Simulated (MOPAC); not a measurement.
# C3H2ClF (SMILES FC1=CC1Cl) at MNDO

Aim: the adiabatic ionisation energy of C3H2ClF at MNDO, from 2 runs. 

Program for the calculation: MOPAC 23.2.5.

18 further runs of the same task are left out: 18 set aside as unsound or not needed.

### 1 The structure to begin with

The species is C3H2ClF (7 atoms), meant as a singlet with charge 0. SMILES: `FC1=CC1Cl`. All atoms were displaced at random from a relaxed shape. The run starts from this shape.

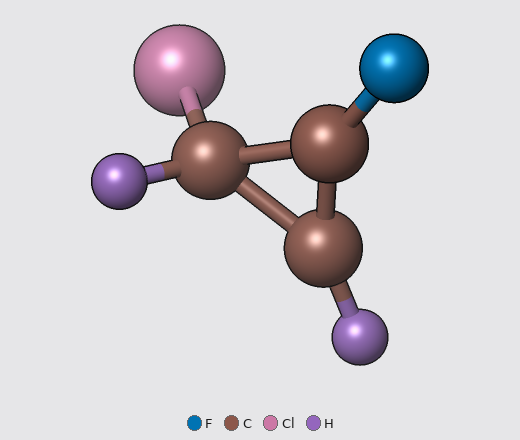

Viewed from a chosen angle; fluorine blue, carbon brown, chlorine pink, hydrogen purple.

### 2 A geometry optimisation at MNDO

Contents of input.mop:

```
MNDO BONDS GNORM=0.02 MULLIK CYCLES=300 EF DISP THREADS=1 AUX(PRECISION=6)
C3H2ClF

F      0.420858    -2.102602    -0.327601
C      0.252113    -0.859189     0.008584
C      0.154266     0.027624     0.933570
C     -0.008563     0.487307    -0.489672
Cl    -1.607550     0.920211    -1.122295
H      0.147682     0.361039     1.955953
H      0.728119     1.103248    -1.009989
```

On the command line:

```console
$ mopac input.mop
```

input.out, shortened:

```text
MOPAC v23.2.5
MNDO CALCULATION RESULTS
[...]
 *  GNORM      - EXIT WHEN GRADIENT NORM DROPS BELOW 0.020
[...]
           Empirical Formula: C3 H2 F Cl  =     7 atoms
      MOLECULAR POINT GROUP   :   C1
[...]
 CYCLE:     1 TIME:   0.000 TIME LEFT:  2.00D  GRAD.:   176.596 HEAT:  17.35081
[...]
 CYCLE:    32 TIME:   0.000 TIME LEFT:  2.00D  GRAD.:     0.023 HEAT:  13.77921
[...]
     SCF FIELD WAS ACHIEVED
[...]
                              SUM =         13.77921 KCAL/MOL = FINAL HEAT OF FORMATION
          TOTAL ENERGY            =      -1243.34476 EV
          ELECTRONIC ENERGY       =      -3123.09930 EV
          CORE-CORE REPULSION     =       1879.75454 EV
          COSMO AREA              =        112.21 SQUARE ANGSTROMS
          COSMO VOLUME            =         97.05 CUBIC ANGSTROMS
          GRADIENT NORM           =          0.02335          =       0.00882 PER ATOM
          IONIZATION POTENTIAL    =         10.579980 EV
          HOMO LUMO ENERGIES (EV) =        -10.580 -0.132
          NO. OF FILLED LEVELS    =         14
          MOLECULAR WEIGHT        =         92.5002         POINT GROUP:  C1
[...]
                             CARTESIAN COORDINATES
   1    F        0.443781970    -2.127507409    -0.327385053
   2    C        0.255728528    -0.897079776     0.008535683
   3    C        0.148110001     0.049959148     0.944160521
   4    C       -0.016648619     0.497103335    -0.492963260
   5   Cl       -1.618800191     0.942868409    -1.125056461
   6    H        0.145202441     0.366815572     1.958602321
   7    H        0.734477296     1.091104337    -1.022228874
           Empirical Formula: C3 H2 F Cl  =     7 atoms
      MOLECULAR POINT GROUP   :   C1
[...]
              NET ATOMIC CHARGES AND DIPOLE CONTRIBUTIONS
  ATOM NO.   TYPE          CHARGE      No. of ELECS.   s-Pop       p-Pop
    1          F          -0.102270        7.1023     1.86345     5.23882
    2          C           0.076317        3.9237     1.16802     2.75566
    3          C          -0.106881        4.1069     1.24439     2.86249
    4          C           0.090213        3.9098     1.22612     2.68366
    5         Cl          -0.177633        7.1776     1.98427     5.19336
    6          H           0.147257        0.8527     0.85274
    7          H           0.072996        0.9270     0.92700
 DIPOLE           X         Y         Z       TOTAL
 POINT-CHG.     1.534     0.744     1.452     2.239
 HYBRID        -0.027    -0.123     0.050     0.135
 SUM            1.507     0.621     1.502     2.216
[...]
 * JOB ENDED NORMALLY *
[...]
```

It took 0.04 s on 1 thread of Intel Xeon 6975P-C (Granite Rapids), shared host.

The path in brief:

```
step  energy from the first frame kept (eV)  largest force (eV/Å)
   0                                 0.0000                5.5163
   2                                -0.1286                1.6971
   4                                -0.1504                0.3938
   6                                -0.1530                0.1956
   8                                -0.1542                0.0547
  10                                -0.1542                0.1426
  12                                -0.1548                0.0141
  14                                -0.1549                0.0070
  16                                -0.1549                0.0045
  18                                -0.1549                0.0031
  20                                -0.1549                0.0016
  22                                -0.1549                0.0007
  24                                -0.1549                0.0007
  26                                -0.1549                0.0007
  28                                -0.1549                0.0008
  30                                -0.1549                0.0008
  31                                -0.1549                0.0008
```

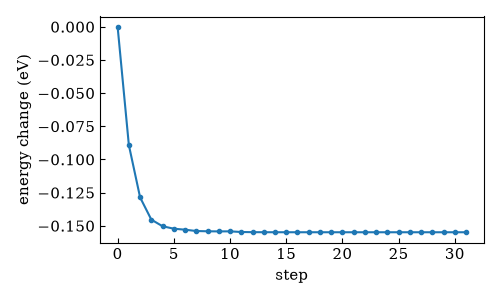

Energy along the run.

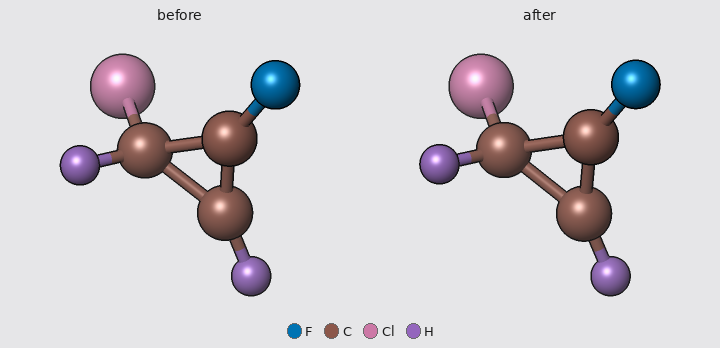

Before and after, at one scale.

After the run. Bond lengths: F1–C2 1.289 Å, C2–C3 1.336 Å, C2–C4 1.506 Å, C3–C4 1.514 Å, C4–Cl5 1.779 Å, C3–H6 1.063 Å, C4–H7 1.094 Å. Some angles: F1–C2–C3 150.6°, F1–C2–C4 145.4°, C3–C2–C4 64.1°, C2–C3–C4 63.5°, C2–C4–C3 52.5°, C2–C4–Cl5 120.9°, C3–C4–Cl5 120.6°, C2–C3–H6 151.7°, C4–C3–H6 144.9°, C2–C4–H7 122.6°.

### 3 The doublet cation: a geometry optimisation at MNDO

Contents of run.mop:

```
GNORM=0.05 CYCLES=300 DISP CHARGE=1 MNDO AUX(PRECISION=6) THREADS=1


F      0.443782 1    -2.127507 1    -0.327385 1
C      0.255729 1    -0.897080 1     0.008536 1
C      0.148110 1     0.049959 1     0.944161 1
C     -0.016649 1     0.497103 1    -0.492963 1
Cl    -1.618800 1     0.942868 1    -1.125056 1
H      0.145202 1     0.366816 1     1.958602 1
H      0.734477 1     1.091104 1    -1.022229 1
```

On the command line:

```console
$ mopac run.mop
```

run.out, shortened:

```text
MOPAC v23.2.5
MNDO CALCULATION RESULTS
[...]
 *  GNORM      - EXIT WHEN GRADIENT NORM DROPS BELOW 0.050
[...]
           Empirical Formula: C3 H2 F Cl  =     7 atoms
      MOLECULAR POINT GROUP   :   C1
[...]
 CYCLE:     1 TIME:   0.000 TIME LEFT:  2.00D  GRAD.:   223.653 HEAT:  248.8779
[...]
 CYCLE:    25 TIME:   0.004 TIME LEFT:  2.00D  GRAD.:     0.029 HEAT:  242.0778
[...]
     SCF FIELD WAS ACHIEVED
[...]
                              SUM =        242.07778 KCAL/MOL = FINAL HEAT OF FORMATION
          TOTAL ENERGY            =      -1233.44479 EV
          ELECTRONIC ENERGY       =      -3110.34114 EV
          CORE-CORE REPULSION     =       1876.89634 EV
          COSMO AREA              =        112.02 SQUARE ANGSTROMS
          COSMO VOLUME            =         97.01 CUBIC ANGSTROMS
          GRADIENT NORM           =          0.02881          =       0.01089 PER ATOM
          IONIZATION POTENTIAL    =         17.494941 EV
          ALPHA SOMO LUMO (EV)    =        -17.495 -8.055
          BETA  SOMO LUMO (EV)    =        -17.651 -9.229
          NO. OF ALPHA ELECTRONS  =         14
          NO. OF BETA  ELECTRONS  =         13
          MOLECULAR WEIGHT        =         92.5002         POINT GROUP:  C1
[...]
              NET ATOMIC CHARGES AND DIPOLE CONTRIBUTIONS
  ATOM NO.   TYPE          CHARGE      No. of ELECS.   s-Pop       p-Pop
    1          F           0.051130        6.9489     1.85667     5.09220
    2          C           0.328505        3.6715     1.23366     2.43783
    3          C           0.153082        3.8469     1.31185     2.53506
    4          C           0.040804        3.9592     1.24842     2.71078
    5         Cl           0.044842        6.9552     1.98634     4.96882
    6          H           0.213762        0.7862     0.78624
    7          H           0.167876        0.8321     0.83212
 DIPOLE           X         Y         Z       TOTAL
 POINT-CHG.     3.277     0.143     3.528     4.817
 HYBRID         0.113    -0.396     0.120     0.429
 SUM            3.390    -0.253     3.647     4.986
[...]
                    (S**2)  =    0.759444
[...]
 * JOB ENDED NORMALLY *
[...]
```

Run time: 0.06 s. Hardware: 1 thread of Intel Xeon 6975P-C (Granite Rapids), shared host.

Steps, from the record of the run:

```
step  energy from the first frame kept (eV)  largest force (eV/Å)
   0                                 0.0000                7.7633
   1                                -0.2223                1.9107
   2                                -0.2870                0.8118
   3                                -0.2895                0.5863
   4                                -0.2921                0.3161
   5                                -0.2933                0.1218
   6                                -0.2940                0.0947
   7                                -0.2946                0.0607
   8                                -0.2948                0.0424
   9                                -0.2948                0.0301
  10                                -0.2949                0.0161
  11                                -0.2949                0.0060
  12                                -0.2949                0.0040
  13                                -0.2949                0.0037
  14                                -0.2949                0.0025
  15                                -0.2949                0.0020
  16                                -0.2949                0.0020
  17                                -0.2949                0.0017
  18                                -0.2949                0.0184
  19                                -0.2949                0.0042
  20                                -0.2949                0.0032
  21                                -0.2949                0.0020
  22                                -0.2949                0.0044
  23                                -0.2949                0.0018
  24                                -0.2949                0.0006
```

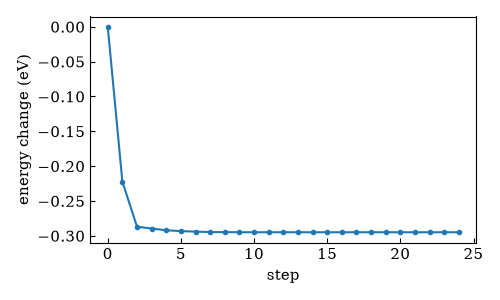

Energy along the run.

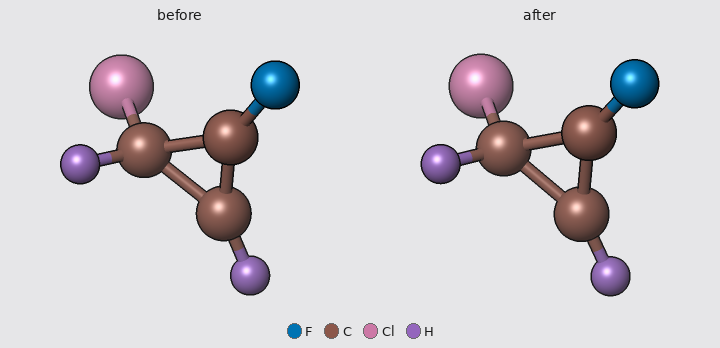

Before and after, at one scale.

After the run. Bond lengths: F1–C2 1.258 Å, C2–C3 1.426 Å, C2–C4 1.521 Å, C3–C4 1.517 Å, C4–Cl5 1.747 Å, C3–H6 1.073 Å, C4–H7 1.106 Å. Some angles: F1–C2–C3 148.9°, F1–C2–C4 149.3°, C3–C2–C4 61.9°, C2–C3–C4 62.2°, C2–C4–C3 56.0°, C2–C4–Cl5 121.0°, C3–C4–Cl5 121.2°, C2–C3–H6 149.3°, C4–C3–H6 148.5°, C2–C4–H7 118.9°.

### 4 What came out

At MNDO:

| quantity | value |
| --- | --- |
| run 1, MNDO: total energy at the end | -45.69208 Eh |
| run 1, MNDO: dipole moment | 2.22 D |
| run 1, MNDO: HOMO energy | -10.58 eV |
| run 1, MNDO: LUMO energy | -0.13 eV |
| run 1, MNDO: HOMO–LUMO gap | 10.45 eV |
| run 1, MNDO: heat of formation | 13.8 kcal/mol |
| doublet cation: total energy at the end | -45.32826 Eh |
| doublet cation: HOMO energy (over α and β) | -17.50 eV |
| doublet cation: LUMO energy (over α and β) | -9.23 eV |
| doublet cation: heat of formation | 242.1 kcal/mol |
| doublet cation: ⟨S²⟩ | 0.759 |
| adiabatic ionisation energy (to the doublet cation, no zero-point term) | 9.900 eV |

The adiabatic ionisation energy (to the doublet cation, no zero-point term) is 9.90 eV (955 kJ/mol). The optimisation (run 1, MNDO) took 31 steps and changed the energy by -0.155 eV. Mulliken charges (run 1, MNDO) run from -0.18 on Cl5 to +0.20 on H6. The optimisation (doublet cation) took 24 steps and changed the energy by -0.295 eV.
